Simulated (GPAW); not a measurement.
# 1T-NiSSe monolayer: work function by functional and basis

How far do functional and basis move the work function of 1T-NiSSe monolayer?

Method: GPAW, PAW setups; layer in a repeated cell with vacuum, relaxation of atoms and in-plane cell, in the first sound run; inputs show where later runs differ, in GPAW 26.7.0.

**1. Starting point**

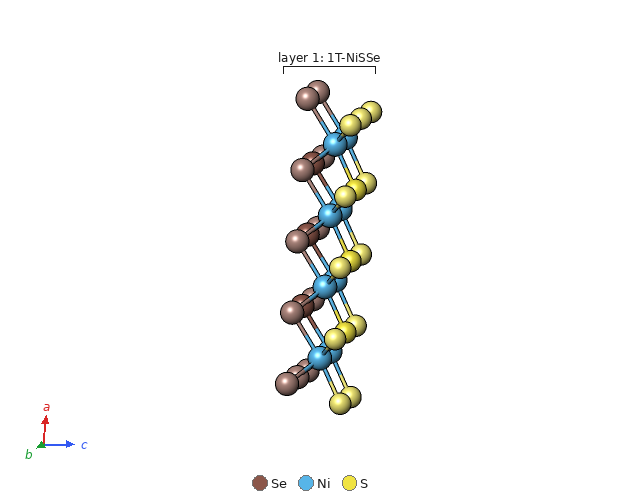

Start, viewed from the side, with the c axis across the page; selenium brown, nickel blue, sulfur yellow. 3×1×1 cells are drawn. Some periodic images of atoms are drawn too.

The cell holds 3 atoms: 1 Se, 1 Ni and 1 S. Cell: a = 3.450 Å, b = 3.450 Å, c = 16.121 Å, α = 90.0°, β = 90.0°, γ = 120.0°. Vacuum lies along c.

As a file:

```cif
data_structure
_symmetry_space_group_name_H-M 'P 1'
_symmetry_Int_Tables_number 1
_cell_length_a 3.4500
_cell_length_b 3.4500
_cell_length_c 16.1210
_cell_angle_alpha 90.000
_cell_angle_beta 90.000
_cell_angle_gamma 120.000
_cell_volume 166.17
loop_
_atom_site_label
_atom_site_type_symbol
_atom_site_fract_x
_atom_site_fract_y
_atom_site_fract_z
_atom_site_occupancy
Se1 Se 0.66667 0.33333 0.43422 1
Ni2 Ni 0.00000 0.00000 0.50992 1
S3 S 0.33333 0.66667 0.56578 1
```

**2. Relaxation**

The atoms are relaxed first, since the surface dipole, and with it the work function, follows the positions of the outer layers.

run.py reads:

```python
import json
import numpy as np
from ase import Atoms
from ase.filters import FrechetCellFilter
from ase.optimize import BFGS
from gpaw import GPAW, PW

slab = Atoms(
    ['Se', 'Ni', 'S'],
    positions=[
        [1.72500, 0.99593, 7.00000],
        [0.00000, 0.00000, 8.22041],
        [-0.00000, 1.99186, 9.12102]],
    cell=[[3.45, 0.0, 0.0], [-1.725, 2.98779, 0.0], [0.0, 0.0, 16.121]],
    pbc=[True, True, True])

slab.calc = GPAW(mode=PW(600), xc='PBE', kpts={'size': (9, 9, 1), 'gamma': True},
                 occupations={'name': 'fermi-dirac', 'width': 0.05}, nbands='160%',
                 convergence={'density': 1e-05}, maxiter=200,
                 symmetry={'tolerance': 1e-3}, txt='slab.txt')
result = {}
# The in-plane cell is free; stress needs a cell that repeats along all three vectors
path = []
opt = BFGS(FrechetCellFilter(slab, mask=[1, 1, 0, 0, 0, 1]), maxstep=0.2)
opt.attach(lambda: path.append((slab.get_potential_energy(), slab.positions.tolist(), slab.get_forces().tolist())))
result['relaxed'] = bool(opt.run(fmax=0.02, steps=45))
result['path'] = path
result['cell'] = slab.cell.tolist()
print('in-plane lattice', slab.cell.cellpar().round(4)[[0, 1, 5]])
energy = slab.get_potential_energy()
fermi = slab.calc.get_fermi_level()
v = slab.calc.get_electrostatic_potential().mean((0, 1)) - fermi
n = slab.calc.get_pseudo_density().mean((0, 1))
L = slab.cell[2, 2]
z = np.arange(len(v)) * L / len(v)
low, high = slab.positions[:, 2].min(), slab.positions[:, 2].max()
below, above = np.interp([low - 4.8, high + 4.8], z, v)
slopes = [np.interp(x, z, np.gradient(v, z)) for x in (low - 4.8, high + 4.8)]
eps = np.array([[slab.calc.get_eigenvalues(k, s) for k in range(len(slab.calc.get_ibz_k_points()))]
                for s in range(slab.calc.get_number_of_spins())]) - fermi
top, bottom = eps[eps < 0].max(), eps[eps > 0].min()
dipole = slab.get_dipole_moment()[2]
print(f'energy {energy:.4f} eV, Fermi level {fermi:.4f} eV, dipole {dipole:.5f} e A')
print(f'potential 4.8 A off the faces, from the Fermi level: lower {below:.4f} eV, upper {above:.4f} eV')
print(f'slope of the potential there: lower {slopes[0]:.5f}, upper {slopes[1]:.5f} eV/A')
print(f'nearest levels on the mesh: {top:.4f} and {bottom:.4f} eV')
print('magnetic moment', round(slab.get_magnetic_moment(), 3))
result.update(energy=energy, fermi=fermi, dipole=dipole, below=below, above=above, slopes=slopes, edges=[top, bottom],
              z=z.tolist(), v=v.tolist(), n=n.tolist(), positions=slab.positions.tolist(),
              forces=slab.get_forces(apply_constraint=False).tolist(), moments=slab.get_magnetic_moments().tolist())
json.dump(result, open('result.json', 'w'))
```

Started as:

```
OMP_NUM_THREADS=1 OPENBLAS_NUM_THREADS=1 python run.py
```

The program printed:

```text
Step          Energy          fmax
BFGS:    0      -15.231366        2.410542
BFGS:    1      -15.368024        1.772952
BFGS:    2      -15.519446        0.351207
BFGS:    3      -15.525160        0.254054
BFGS:    4      -15.531927        0.296105
BFGS:    5      -15.539732        0.265979
BFGS:    6      -15.545250        0.154705
BFGS:    7      -15.547037        0.094632
BFGS:    8      -15.547402        0.066756
BFGS:    9      -15.547532        0.033684
BFGS:   10      -15.547566        0.009189
in-plane lattice [  3.4467   3.4467 120.    ]
energy -15.5469 eV, Fermi level -1.4553 eV, dipole -0.05861 e A
potential 4.8 A off the faces, from the Fermi level: lower 5.1197 eV, upper 5.3820 eV
slope of the potential there: lower -0.06416, upper -0.06389 eV/A
nearest levels on the mesh: -0.1551 and 0.2297 eV
magnetic moment 0.0
```

Wall time 4 min (1 thread of Arm Neoverse V2, shared host); peak memory 0.35 GiB.

This run has no spin polarisation, although Ni can carry a moment.

This step gave:

```yaml
dipole_along_the_normal: -0.05861 e·Å
levels_nearest_the_fermi_level_on_the_mesh: -0.1551, 0.2297 eV from the Fermi level
```

Table of electrostatic potential energy of an electron (without an applied field's), less the Fermi level, planar mean by z:

| z (Å) | electrostatic potential energy of an electron (without an applied field's), less the Fermi level, planar mean (eV) |
| --- | --- |
| 0 | 5.25 |
| 1 | 5.19 |
| 2 | 5.12 |
| 3 | 5.06 |
| 4 | 4.98 |
| 5 | 4.72 |
| 6 | 1.10 |
| 7 | -17.8 |
| 8 | -9.00 |
| 9 | -11.2 |
| 10 | 0.726 |
| 11 | 5.34 |
| 12 | 5.50 |
| 13 | 5.45 |
| 14 | 5.39 |
| 15 | 5.32 |
| 16 | 5.26 |

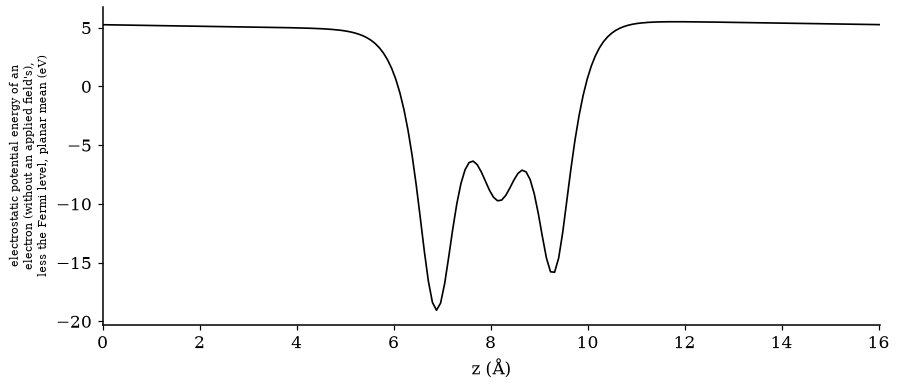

Electrostatic potential energy of an electron (without an applied field's), less the Fermi level, planar mean against z.

The pseudo valence density, planar mean by z:

| z (Å) | pseudo valence density, planar mean (e/Å³) |
| --- | --- |
| 2 | 0 |
| 4 | 5.5e-4 |
| 6 | 0.165 |
| 8 | 1.75 |
| 10 | 0.220 |
| 12 | 6.0e-4 |
| 14 | 2.3e-6 |

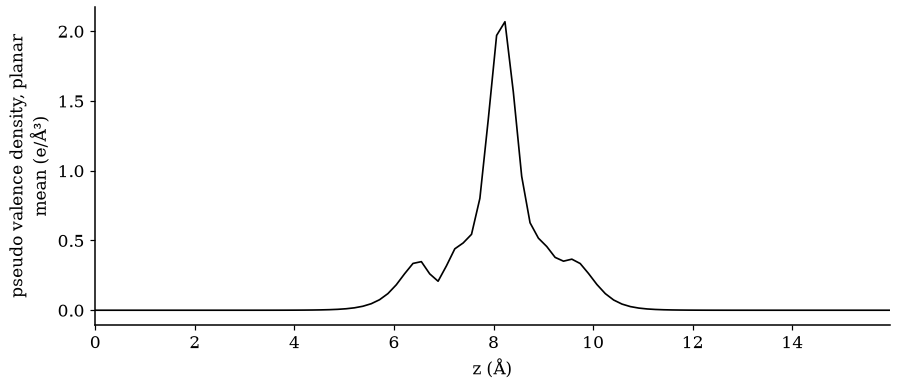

Pseudo valence density, planar mean against z.

The relaxation lowered the energy of the cell by 0.317 eV (energies extrapolated to zero smearing; the optimiser's log prints free energies). The largest force left on a free atom is 0.0092 eV/Å.

**3. The slab's potential**

With the geometry fixed, the planar mean of the potential gives the vacuum level on each side.

This step: GPAW, PAW setups; slab in vacuum (GPAW 26.7.0).

The cell differs from the one that the last finished run ended in (c 16.121 → 16.422 Å).

run.py: that of step 2 with these lines changed.

```diff
@@ -3,4 +3,2 @@
 from ase import Atoms
-from ase.filters import FrechetCellFilter
-from ase.optimize import BFGS
 from gpaw import GPAW, PW
@@ -10,21 +8,14 @@
     positions=[
-        [1.72500, 0.99593, 7.00000],
-        [0.00000, 0.00000, 8.22041],
-        [-0.00000, 1.99186, 9.12102]],
-    cell=[[3.45, 0.0, 0.0], [-1.725, 2.98779, 0.0], [0.0, 0.0, 16.121]],
-    pbc=[True, True, True])
+        [1.72335, 0.99498, 7.00000],
+        [0.00000, 0.00000, 8.28982],
+        [-0.00000, 1.98995, 9.42239]],
+    cell=[[3.4467, -0.0, 0.0], [-1.72335, 2.98493, 0.0], [0.0, 0.0, 16.4224]],
+    pbc=[True, True, False])
 
-slab.calc = GPAW(mode=PW(600), xc='PBE', kpts={'size': (9, 9, 1), 'gamma': True},
+slab.calc = GPAW(mode=PW(400), xc='PBE', kpts={'size': (9, 9, 1), 'gamma': True},
                  occupations={'name': 'fermi-dirac', 'width': 0.05}, nbands='160%',
                  convergence={'density': 1e-05}, maxiter=200,
+                 poissonsolver={'dipolelayer': 'xy'},
                  symmetry={'tolerance': 1e-3}, txt='slab.txt')
 result = {}
-# The in-plane cell is free; stress needs a cell that repeats along all three vectors
-path = []
-opt = BFGS(FrechetCellFilter(slab, mask=[1, 1, 0, 0, 0, 1]), maxstep=0.2)
-opt.attach(lambda: path.append((slab.get_potential_energy(), slab.positions.tolist(), slab.get_forces().tolist())))
-result['relaxed'] = bool(opt.run(fmax=0.02, steps=45))
-result['path'] = path
-result['cell'] = slab.cell.tolist()
-print('in-plane lattice', slab.cell.cellpar().round(4)[[0, 1, 5]])
 energy = slab.get_potential_energy()
```

The program printed:

```text
energy -15.4869 eV, Fermi level -1.5289 eV, dipole -0.04159 e A
potential 4.8 A off the faces, from the Fermi level: lower 4.8911 eV, upper 5.6234 eV
slope of the potential there: lower -0.00031, upper 0.00003 eV/A
nearest levels on the mesh: -0.1563 and 0.2310 eV
magnetic moment 0.0
```

It took 14 s on 1 thread; peak memory 0.17 GiB.

This step gave:

| Item | Value |
| --- | --- |
| dipole along the normal | -0.04159 e·Å |
| levels nearest the Fermi level on the mesh | -0.1563, 0.2310 eV from the Fermi level |
| upper work function | 5.623 eV |
| lower work function | 4.891 eV |

Table of electrostatic potential energy of an electron (without an applied field's), less the Fermi level, planar mean by z:

| z (Å) | electrostatic potential energy of an electron (without an applied field's), less the Fermi level, planar mean (eV) |
| --- | --- |
| 0 | 5.26 |
| 2 | 4.89 |
| 4 | 4.88 |
| 6 | 2.22 |
| 8 | -7.91 |
| 10 | -1.43 |
| 12 | 5.61 |
| 14 | 5.62 |
| 16 | 5.62 |

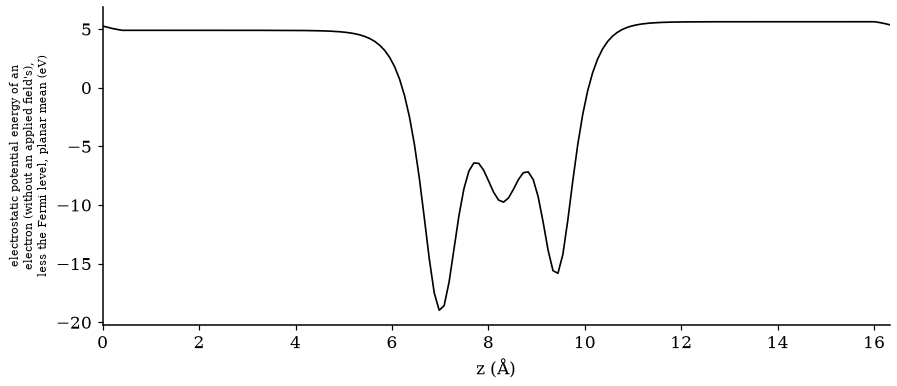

Electrostatic potential energy of an electron (without an applied field's), less the Fermi level, planar mean against z.

The pseudo valence density, planar mean by z:

| z (Å) | pseudo valence density, planar mean (e/Å³) |
| --- | --- |
| 2 | 0 |
| 4 | 4.2e-4 |
| 6 | 0.122 |
| 8 | 1.31 |
| 10 | 0.275 |
| 12 | 8.5e-4 |
| 14 | 3.2e-6 |

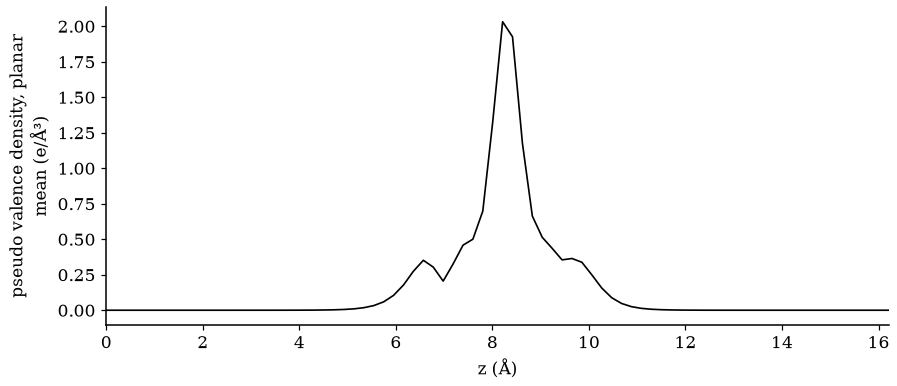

Pseudo valence density, planar mean against z.

The potential is flat to 3.1e-4 eV/Å where it is read, so the vacuum is wide enough.

**4. Self-consistent run: xc = "RPBE"**

The same geometry under RPBE, to see how far the functional moves the levels against the vacuum.

run.py: that of step 3 with these lines changed.

```diff
@@ -14,3 +14,3 @@
 
-slab.calc = GPAW(mode=PW(400), xc='PBE', kpts={'size': (9, 9, 1), 'gamma': True},
+slab.calc = GPAW(mode=PW(400), xc='RPBE', kpts={'size': (9, 9, 1), 'gamma': True},
                  occupations={'name': 'fermi-dirac', 'width': 0.05}, nbands='160%',
```

The program printed:

```text
energy -14.3654 eV, Fermi level -1.4326 eV, dipole -0.04256 e A
potential 4.8 A off the faces, from the Fermi level: lower 4.7891 eV, upper 5.5386 eV
slope of the potential there: lower -0.00035, upper 0.00004 eV/A
nearest levels on the mesh: -0.1692 and 0.2446 eV
magnetic moment 0.0
```

Elapsed: 14 s, on 1 thread; peak memory 0.18 GiB.

This step gave:

- dipole along the normal: -0.04256 e·Å
- levels nearest the Fermi level on the mesh: -0.1692, 0.2446 eV from the Fermi level
- upper work function: 5.539 eV
- lower work function: 4.789 eV

Electrostatic potential energy of an electron (without an applied field's), less the Fermi level, planar mean against z:

| z (Å) | electrostatic potential energy of an electron (without an applied field's), less the Fermi level, planar mean (eV) |
| --- | --- |
| 0 | 5.16 |
| 1 | 4.79 |
| 2 | 4.79 |
| 3 | 4.79 |
| 4 | 4.78 |
| 5 | 4.63 |
| 6 | 2.12 |
| 7 | -19.0 |
| 8 | -8.02 |
| 9 | -8.94 |
| 10 | -1.51 |
| 11 | 5.20 |
| 12 | 5.52 |
| 13 | 5.54 |
| 14 | 5.54 |
| 15 | 5.54 |
| 16 | 5.54 |

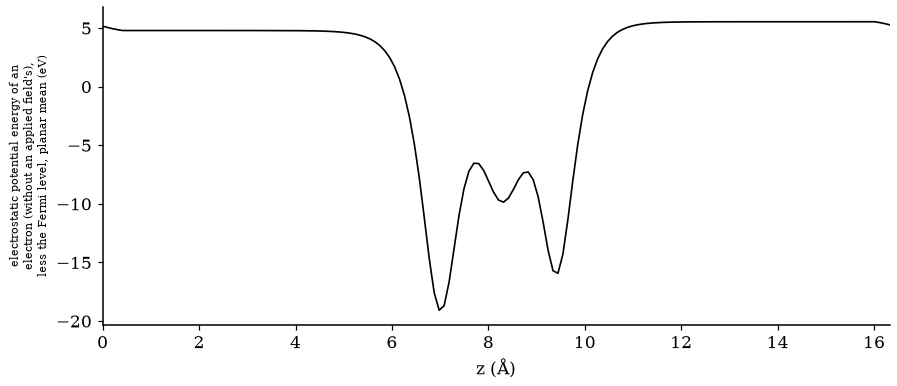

Electrostatic potential energy of an electron (without an applied field's), less the Fermi level, planar mean, plotted against z.

Pseudo valence density, planar mean against z:

| z (Å) | pseudo valence density, planar mean (e/Å³) |
| --- | --- |
| 2 | 0 |
| 4 | 4.4e-4 |
| 6 | 0.122 |
| 8 | 1.31 |
| 10 | 0.276 |
| 12 | 8.9e-4 |
| 14 | 3.6e-6 |

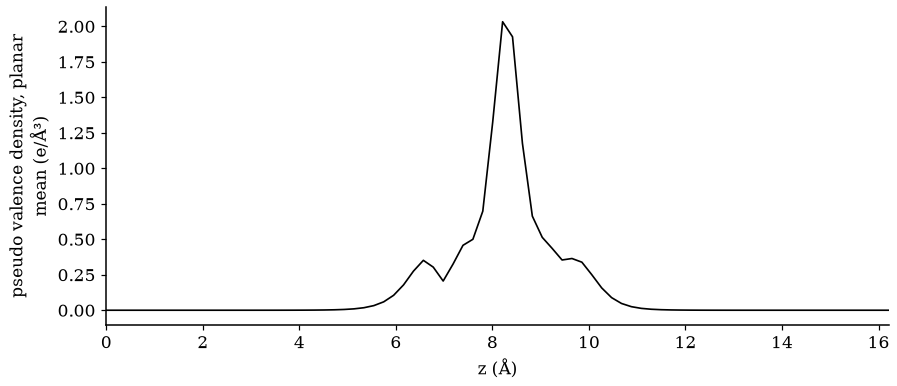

Pseudo valence density, planar mean, plotted against z.

Force by atom:

| atom | x (eV/Å) | y (eV/Å) | z (eV/Å) | size |
| --- | --- | --- | --- | --- |
| Se1 | 0.000 | 0.000 | -0.249 | 0.249 |
| Ni2 | 0.000 | 0.000 | -0.011 | 0.011 |
| S3 | 0.000 | 0.000 | 0.261 | 0.261 |

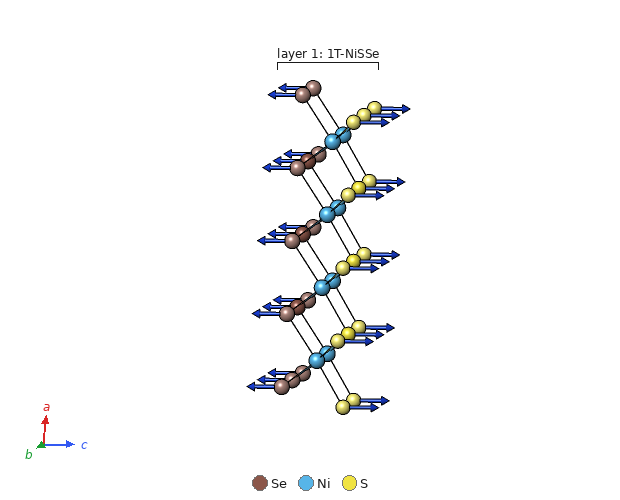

Force as arrows, the longest 0.261 eV/Å. 3×1×1 cells are drawn. Some periodic images of atoms are drawn too.

The upper face's work function is 5.539 eV, against 5.623 eV in the first plane-wave PBE run at this geometry.

**5. Self-consistent run: xc = "vdW-DF2"**

The same geometry under vdW-DF2, to see how far the functional moves the levels against the vacuum (the van der Waals functionals take revPBE setups).

run.py: that of step 4 with these lines changed.

```diff
@@ -14,3 +14,3 @@
 
-slab.calc = GPAW(mode=PW(400), xc='RPBE', kpts={'size': (9, 9, 1), 'gamma': True},
+slab.calc = GPAW(mode=PW(400), xc='vdW-DF2', kpts={'size': (9, 9, 1), 'gamma': True},
                  occupations={'name': 'fermi-dirac', 'width': 0.05}, nbands='160%',
```

The program printed:

```text
energy -162.5542 eV, Fermi level -1.8229 eV, dipole -0.04360 e A
potential 4.8 A off the faces, from the Fermi level: lower 5.2903 eV, upper 6.0581 eV
slope of the potential there: lower -0.00091, upper 0.00023 eV/A
nearest levels on the mesh: -0.1513 and 0.2155 eV
magnetic moment 0.0
```

The job ended after 19 s (1 thread; peak memory 0.29 GiB).

This step gave:

```yaml
dipole_along_the_normal: -0.04360 e·Å
levels_nearest_the_fermi_level_on_the_mesh: -0.1513, 0.2155 eV from the Fermi level
upper_work_function: 6.058 eV
lower_work_function: 5.290 eV
```

Electrostatic potential energy of an electron (without an applied field's), less the Fermi level, planar mean against z:

| z (Å) | electrostatic potential energy of an electron (without an applied field's), less the Fermi level, planar mean (eV) |
| --- | --- |
| 0 | 5.67 |
| 1 | 5.29 |
| 2 | 5.29 |
| 3 | 5.29 |
| 4 | 5.27 |
| 5 | 5.09 |
| 6 | 2.37 |
| 7 | -18.9 |
| 8 | -8.06 |
| 9 | -8.80 |
| 10 | -1.26 |
| 11 | 5.66 |
| 12 | 6.03 |
| 13 | 6.06 |
| 14 | 6.06 |
| 15 | 6.06 |
| 16 | 6.06 |

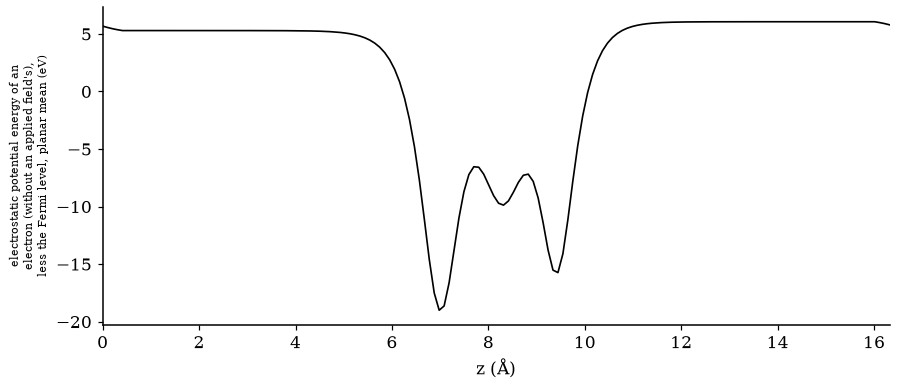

Electrostatic potential energy of an electron (without an applied field's), less the Fermi level, planar mean against z.

The upper face's work function is 6.058 eV, against 5.623 eV in the first plane-wave PBE run at this geometry.

**6. Self-consistent run: xc = "revPBE"**

The same geometry under revPBE, to see how far the functional moves the levels against the vacuum.

run.py: that of step 5 with these lines changed.

```diff
@@ -14,3 +14,3 @@
 
-slab.calc = GPAW(mode=PW(400), xc='vdW-DF2', kpts={'size': (9, 9, 1), 'gamma': True},
+slab.calc = GPAW(mode=PW(400), xc='revPBE', kpts={'size': (9, 9, 1), 'gamma': True},
                  occupations={'name': 'fermi-dirac', 'width': 0.05}, nbands='160%',
```

The program printed:

```text
energy -14.5284 eV, Fermi level -1.4372 eV, dipole -0.04226 e A
potential 4.8 A off the faces, from the Fermi level: lower 4.7861 eV, upper 5.5302 eV
slope of the potential there: lower -0.00034, upper 0.00004 eV/A
nearest levels on the mesh: -0.1673 and 0.2435 eV
magnetic moment 0.0
```

Elapsed: 14 s, on 1 thread; peak memory 0.17 GiB.

Numbers from this step:

* dipole along the normal: -0.04226 e·Å
* levels nearest the Fermi level on the mesh: -0.1673, 0.2435 eV from the Fermi level
* upper work function: 5.530 eV
* lower work function: 4.786 eV

Electrostatic potential energy of an electron (without an applied field's), less the Fermi level, planar mean against z:

| z (Å) | electrostatic potential energy of an electron (without an applied field's), less the Fermi level, planar mean (eV) |
| --- | --- |
| 0 | 5.16 |
| 2 | 4.79 |
| 4 | 4.78 |
| 6 | 2.14 |
| 8 | -7.99 |
| 10 | -1.50 |
| 12 | 5.51 |
| 14 | 5.53 |
| 16 | 5.53 |

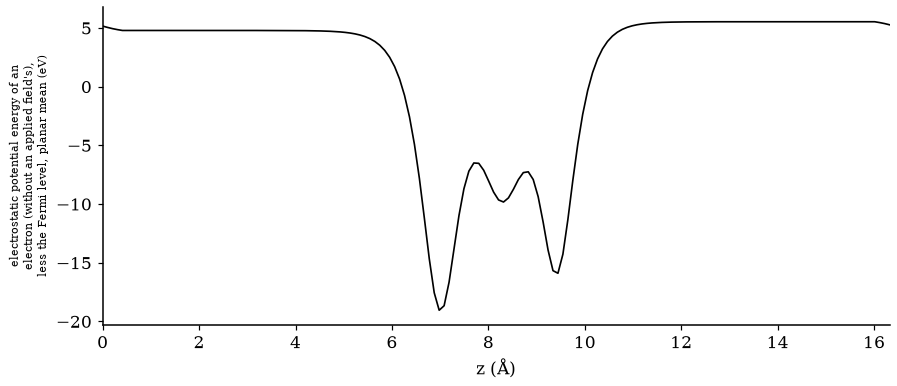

Electrostatic potential energy of an electron (without an applied field's), less the Fermi level, planar mean against z.

The upper face's work function is 5.530 eV, against 5.623 eV in the first plane-wave PBE run at this geometry.

[end of part 1 of 2]

[Logs are printed without paths, hosts, clocks, repeated set-up lines and the standing remarks that a program may print on its own settings, such as how far it seeks lower states.]

[Hosts, paths, dates, database ids (printed as entryN), source tags and the programs' standing remarks are cut or masked in the printed files.]
